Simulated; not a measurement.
# Calculations on BSiNH₅

**1. Relaxation**

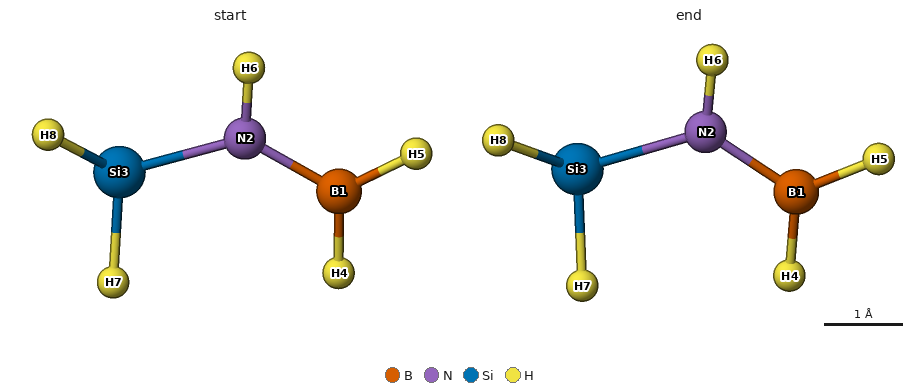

The structure of BSiNH₅ (multiplicity 2) before (left) and after (right) a relaxation, at one scale.

Style: ball-and-stick. Shown at a tilt.

The run was meant to prepare an end point of a later path (inversion) calculation, from a guessed geometry; whether the relaxed structure still is that end point isn't judged here.

Theory: UKS LDA/6-31G.

Input file:
```yaml
crystal:
  periodic: [false, false, false]
  atoms:
    - { symbol: B, position_ang: [-0.4646, 1.06579, -0.7226] }
    - { symbol: "N", position_ang: [-0.27839, 0.23154, 0.38005] }
    - { symbol: Si, position_ang: [0.30125, -1.40791, 0.47378] }
    - { symbol: H, position_ang: [-0.18543, 0.66093, -1.7862] }
    - { symbol: H, position_ang: [-0.88822, 2.14861, -0.56544] }
    - { symbol: H, position_ang: [-0.54433, 0.61428, 1.2771] }
    - { symbol: H, position_ang: [0.97159, -1.79275, -0.75593] }
    - { symbol: H, position_ang: [1.08813, -1.5205, 1.69925] }
magnetization:
  spin_polarized: true
  initial_magnetization: 1
basis:
  gaussian: { orbitals: "6-31G" }
hamiltonian:
  xc: lda
relax:
  f_tol: 0.015
  max_steps: 40
output:
  orbitals: {}
```

Run as
```bash
dft run input.yaml --threads 1 --pin off --max-ram 2048MiB --backend cpu --events-out ev --progress --plain --runs-dir out
```

**Summarise the run.**

After 5 accepted moves (6 points after the start) the energy has fallen by 0.185 eV. The largest force component goes from 0.98 to 0.011 eV/Å. The line search rejected the trial step at point 3 of the run, counted from 0. The atom that moves furthest after the best rigid fit is H7 (0.14 Å). Largest moves by element: H 0.14 Å, N 0.09 Å, Si 0.06 Å, B 0.02 Å. Among the contacts that change: Si3–H8 1.461 → 1.528 Å, Si3–H7 1.452 → 1.518 Å, N2–Si3 1.741 → 1.804 Å, B1–H4 1.172 → 1.209 Å. Bond angles that change, for instance: B1–N2–Si3 130.5° → 124.8°, N2–Si3–H7 110.9° → 105.9°, H7–Si3–H8 116.2° → 112.3°.

**2. Relaxation**

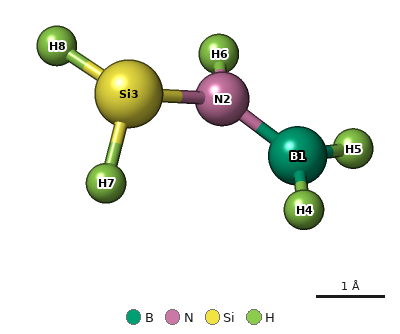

This is the input geometry for a relaxation of BSiNH5 (multiplicity 2). A ball-and-stick model, seen from a free direction.

The run was meant to prepare an end point of a later path (inversion) calculation, from a guessed geometry; whether the relaxed structure still is that end point isn't judged here.

Computed with UKS LDA/6-31G.

Input
```yaml
crystal:
  periodic: [false, false, false]
  atoms:
    - { symbol: B, position_ang: [-0.4646, 1.06579, -0.7226] }
    - { symbol: "N", position_ang: [-0.27839, 0.23154, 0.38005] }
    - { symbol: Si, position_ang: [0.30125, -1.40791, 0.47378] }
    - { symbol: H, position_ang: [-0.18543, 0.66093, -1.7862] }
    - { symbol: H, position_ang: [-0.88822, 2.14861, -0.56544] }
    - { symbol: H, position_ang: [-0.54433, 0.61428, 1.2771] }
    - { symbol: H, position_ang: [-0.08626, -2.16381, -0.70439] }
    - { symbol: H, position_ang: [-0.13396, -1.94918, 1.75879] }
magnetization:
  spin_polarized: true
  initial_magnetization: 1
basis:
  gaussian: { orbitals: "6-31G" }
hamiltonian:
  xc: lda
relax:
  f_tol: 0.015
  max_steps: 40
```

Launched with:
```bash
dft run input.yaml --threads 1 --pin off --max-ram 2048MiB --backend cpu --events-out ev --progress --plain --runs-dir out
```

Q: What does the optimiser find from here?

A: The energy falls by 19.3 kJ/mol in 8 accepted moves (9 points after the start). Largest force component: 1.4 eV/Å at the start, 0.012 eV/Å at the end. The line search rejected the trial step at point 6 of the run, counted from 0. The largest move after the best rigid fit is that of H8, 0.31 Å. By element the largest moves are H 0.31 Å, N 0.12 Å, Si 0.10 Å, B 0.07 Å. Some distances before and after: Si3–H8 1.461 → 1.527 Å, Si3–H7 1.452 → 1.519 Å, N2–Si3 1.741 → 1.804 Å, B1–H4 1.172 → 1.209 Å. Bond angles that change, for instance: B1–N2–Si3 130.5° → 124.8°, N2–Si3–H7 110.9° → 106.0°, H7–Si3–H8 116.2° → 112.4°. The run took 16 s on 1 thread of Arm Neoverse V1, with other jobs on the host, peak memory 0.2 GiB.

Step by step:

```json
{"step": "0", "E − E(0), kJ/mol": "0.00", "largest force component, eV/Å": "1.3690", "note": ""}
{"step": "1", "E − E(0), kJ/mol": "-14.13", "largest force component, eV/Å": "0.7762", "note": ""}
{"step": "2", "E − E(0), kJ/mol": "-16.18", "largest force component, eV/Å": "0.5488", "note": ""}
{"step": "3", "E − E(0), kJ/mol": "-17.58", "largest force component, eV/Å": "0.2240", "note": ""}
{"step": "4", "E − E(0), kJ/mol": "-18.81", "largest force component, eV/Å": "0.1008", "note": ""}
{"step": "5", "E − E(0), kJ/mol": "-18.82", "largest force component, eV/Å": "0.1799", "note": ""}
{"step": "6", "E − E(0), kJ/mol": "-17.06", "largest force component, eV/Å": "0.2173", "note": "rejected"}
{"step": "7", "E − E(0), kJ/mol": "-19.31", "largest force component, eV/Å": "0.0389", "note": ""}
{"step": "8", "E − E(0), kJ/mol": "-19.33", "largest force component, eV/Å": "0.0319", "note": ""}
{"step": "9", "E − E(0), kJ/mol": "-19.34", "largest force component, eV/Å": "0.0124", "note": ""}
```

The structure at the end:

```xyz
8

B    -0.5058    1.0140   -0.7128
N    -0.2491    0.3034    0.4739
Si    0.3613   -1.3927    0.5478
H    -0.3345    0.4576   -1.7725
H    -0.8966    2.1563   -0.6512
H    -0.3722    0.7890    1.3705
H     0.0817   -1.9988   -0.8164
H    -0.3649   -2.1287    1.6718
```

After the run, drawn alike:

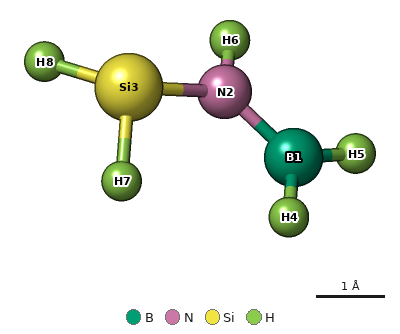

**3. Path**

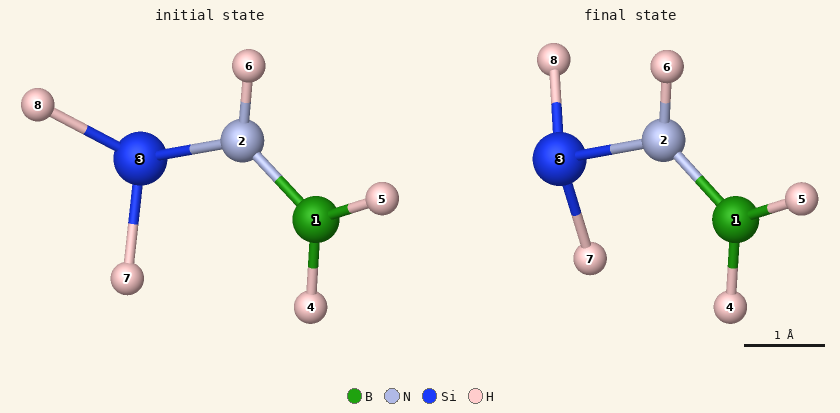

The two relaxed end points of a path for BSiNH₅ (multiplicity 2). Style: ball-and-stick. Shown at a tilt.

Level of theory: UKS LDA/6-31G.

The input:
```yaml
crystal:
  periodic: [false, false, false]
  atoms:
    - { symbol: B, position_ang: [-0.453524, 1.044063, -0.72024] }
    - { symbol: "N", position_ang: [-0.322141, 0.270181, 0.44728] }
    - { symbol: Si, position_ang: [0.251968, -1.439082, 0.491185] }
    - { symbol: H, position_ang: [-0.140263, 0.556191, -1.781433] }
    - { symbol: H, position_ang: [-0.866865, 2.177005, -0.640219] }
    - { symbol: H, position_ang: [-0.615056, 0.681814, 1.341539] }
    - { symbol: H, position_ang: [0.964614, -1.673373, -0.82855] }
    - { symbol: H, position_ang: [1.181267, -1.61681, 1.690447] }
magnetization:
  spin_polarized: true
  initial_magnetization: 1
basis:
  gaussian: { orbitals: "6-31G" }
hamiltonian:
  xc: lda
neb:
  order_check: false
  images: 9
  f_tol: 0.03
  max_iterations: 60
  initial_path: idpp
  final_atoms:
    - { symbol: B, position_ang: [-0.51056088, 1.01605757, -0.72440488] }
    - { symbol: "N", position_ang: [-0.08649991, 0.39212458, 0.46297614] }
    - { symbol: Si, position_ang: [0.97238005, -1.06652955, 0.53924924] }
    - { symbol: H, position_ang: [-0.17165464, 0.54176929, -1.78372114] }
    - { symbol: H, position_ang: [-1.20626335, 2.00277368, -0.6639821] }
    - { symbol: H, position_ang: [-0.3564225, 0.81372177, 1.35982118] }
    - { symbol: H, position_ang: [0.89784503, -1.71109851, -0.83390292] }
    - { symbol: H, position_ang: [0.46117621, -1.98882984, 1.64397348] }
```

Run as
```bash
dft run input.yaml --threads 1 --pin off --max-ram 2048MiB --backend cpu --events-out ev --progress --plain --runs-dir out
```

Question: Predict the minimum-energy path and its barrier.

Answer: The barrier is about 0.34 eV in both directions, with image 5 at the top; the ends have the same energy. The motion is an umbrella inversion at Si3. No bond forms or breaks between the ends. Among the angles between lasting bonds that change up to the highest image: H7–Si3–H8 112.3° → 127.3°, N2–Si3–H7 105.9° → 115.6°. The band converged in 7 iterations, with a climbing image at the top.

Energies of the converged images:

```tsv
image	path (Å)	E (eV)
0	0.00	0.000
1	0.18	0.002
2	0.35	0.014
3	0.53	0.079
4	0.71	0.239
5	0.89	0.337
6	1.06	0.241
7	1.24	0.082
8	1.41	0.015
9	1.59	0.002
10	1.76	0.000
```

The geometry at the top of the path:

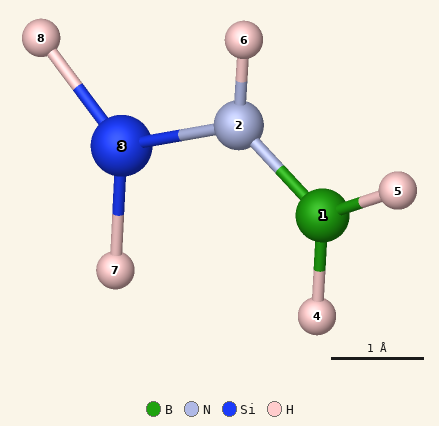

Cost: 90 s on 1 thread of Arm Neoverse V1 (shared host), peak memory 0.2 GiB.
